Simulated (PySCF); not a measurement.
**C4H5N2O2S (doublet): density, localisation and related maps**

```xyz
14

C     2.2312    1.2211    0.3257
O     2.1309   -0.1954    0.3710
C     0.9224   -0.6840    0.1855
N    -0.1630   -0.0426   -0.0299
C    -1.2136   -0.9397   -0.1698
C    -2.4832   -0.4606   -0.4102
O    -2.7418    0.8510   -0.5147
N    -0.9180   -2.2421   -0.0604
S     0.6702   -2.4422    0.2214
H     1.6100    1.6714    1.1026
H     3.2799    1.4516    0.4951
H     1.9100    1.5940   -0.6490
H    -3.3299   -1.1128   -0.5260
H    -1.9058    1.3298   -0.3934
```

Geometry: GFN2-xTB.

The calculation used PySCF 2.14.0, density-fitted response routines, UKS B3LYP, pcH-1 on C H N O S, non-relativistic, mean-field spin-orbit, GIAO.

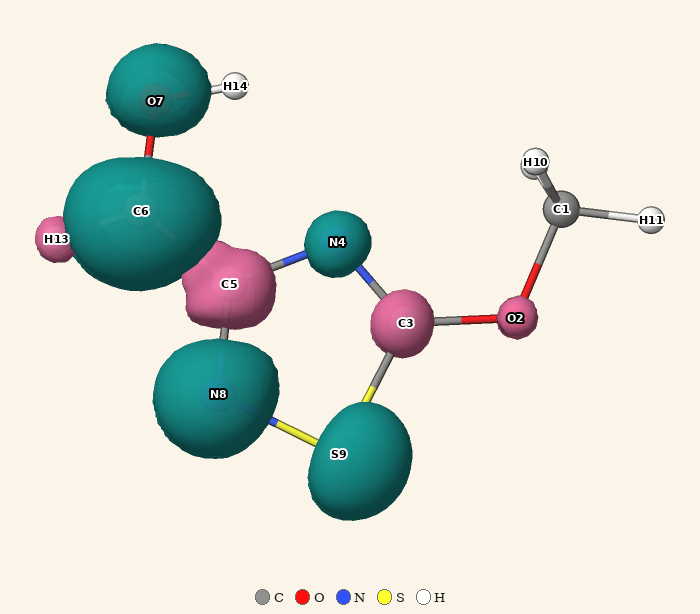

Figure 1. Isosurfaces of the spin density (α minus β) at +0.02 (teal) and −0.02 e/Å³ (pink), seen across its widest extent.

Describe the spin distribution.

Answer. The unpaired spin (1 electron) lies mostly on C6 (about 0.4), N8 (about 0.3), O7 (about 0.2) and S9 (about 0.1), in electrons by Hirshfeld's partition.

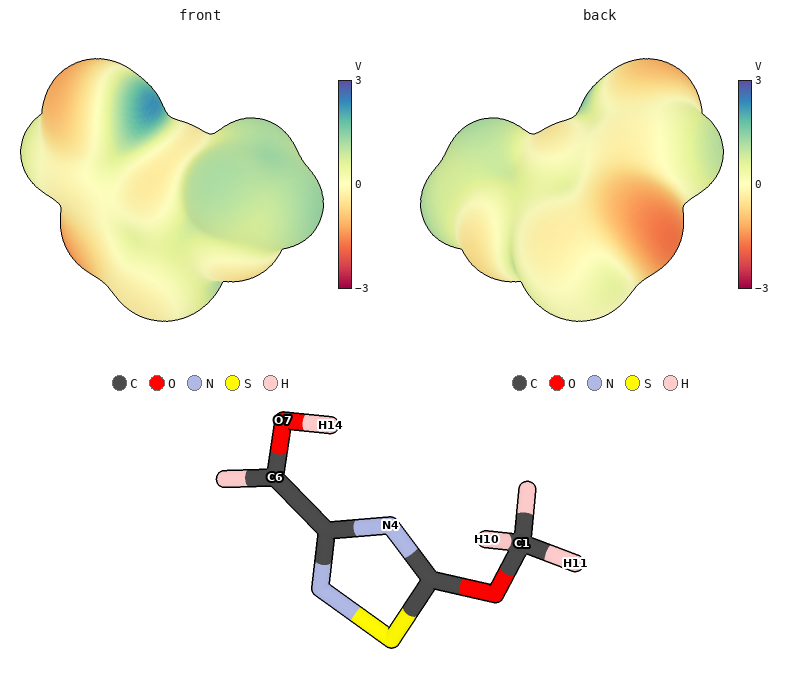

Figure 2. The molecular electrostatic potential painted on the density surface at 0.002 e/bohr³, seen from the front and from behind; red is negative and blue positive. The bare structure is drawn below in the same view.

Where is the surface potential most negative and most positive?

Answer. The most negative region (about −1.7 V, or −39 kcal/mol for a unit charge) lies over N8, the most positive (about +2.2 V, or +51 kcal/mol for a unit charge) over H14. N8 is a likely acceptor of a hydrogen bond.

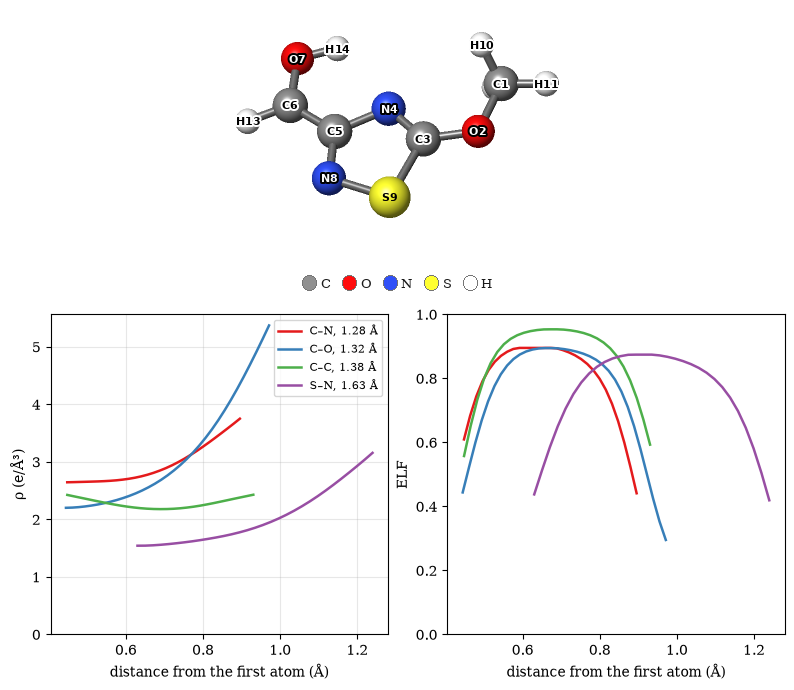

Figure 3. Electron density and ELF along straight lines between neighbouring atoms. The curves leave out the atomic cores. The structure is drawn too.

What kind of bonding do the profiles show?

Answer. C–N (1.28 Å): ρ is about 2.7 e/Å³ halfway; the ELF peaks at about 0.90 between the atoms (localised, covalent bonding).
C–O (1.32 Å): the density is about 2.6 e/Å³ at the midpoint; the ELF peaks at about 0.90 between the atoms: a shared but strongly polarised pair.
C–C (1.38 Å): the density is about 2.2 e/Å³ at the midpoint; the ELF peaks at about 0.95 between the atoms, as expected for localised, covalent bonding.
S–N (1.63 Å): the density is about 1.7 e/Å³ at the midpoint; the ELF peaks at about 0.85 between the atoms: localised, covalent bonding.

The PySCF run behind this (14 atoms in its input) took 1.7 min (wall time) on one thread of Arm Neoverse V2, with a peak memory of 0.97 GiB. The host was shared, so the time is rough.
